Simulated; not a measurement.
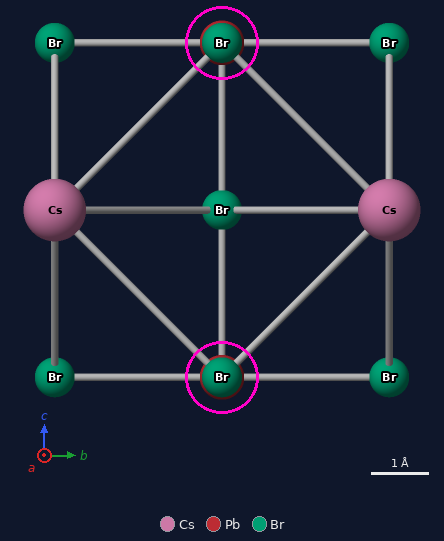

Perfect CsPbBr3. A ball-and-stick model of the atoms within 5.4 Å of one point, seen along the a axis.

Computed with DFT, PBEsol, PAW, plane waves. (plane-wave cutoff 420 eV; k-point mesh 1 × 1 × 1; mesh shifted by (0.25, 0.25, 0.25); collinear spin) Fermi-Dirac smearing of 0.01 eV. The axes drawn are those of the host's conventional cell.

Two lead atoms are replaced by scandium, the two sites 5.9 Å apart at the ringed places, in charge state 0. The supercell has 40 sites, and the atoms are relaxed at the host's cell.

**Predict the relaxed surroundings of the defect.**

One site: in the host the Pb atom has 6 Br at 2.94 Å; the Sc atom ends with 5 Br at 2.59 to 2.67 Å. The other site: in the host the Pb atom has 6 Br at 2.94 Å; the Sc atom ends with 6 Br at 2.58 to 2.97 Å. Of the host's atoms, a bromine atom moves furthest from its site, by 1.00 Å. The Sc atom itself moves about 0.35 Å from where it was put, the exact value depending on how a shift of the host is counted. The Sc atom itself moves about 0.23 Å from where it was put, the exact value depending on how a shift of the host is counted. The cell's net moment is 2.00 μB.

The relaxed defect, seen from the same direction:

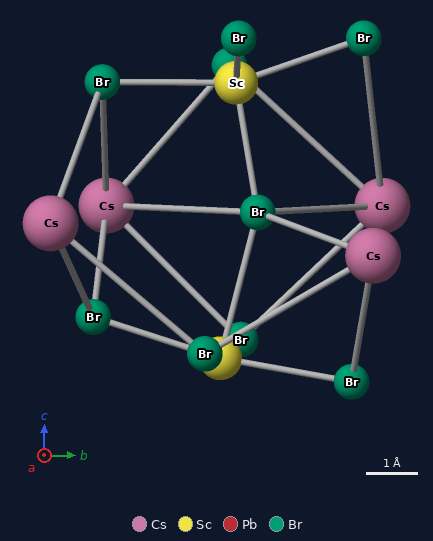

The PBEsol relaxation behind this (40 atoms in its input) took 68 s (wall time) on one NVIDIA GB300 GPU, with 8 threads of Arm Neoverse V2. Command: `dft run in.yaml --threads 8 --pin off --max-ram 118750MiB --runs-dir r --events-out ev --progress --plain --backend cuda --devices 0,`. The machine was shared with other jobs. The program was a development build.
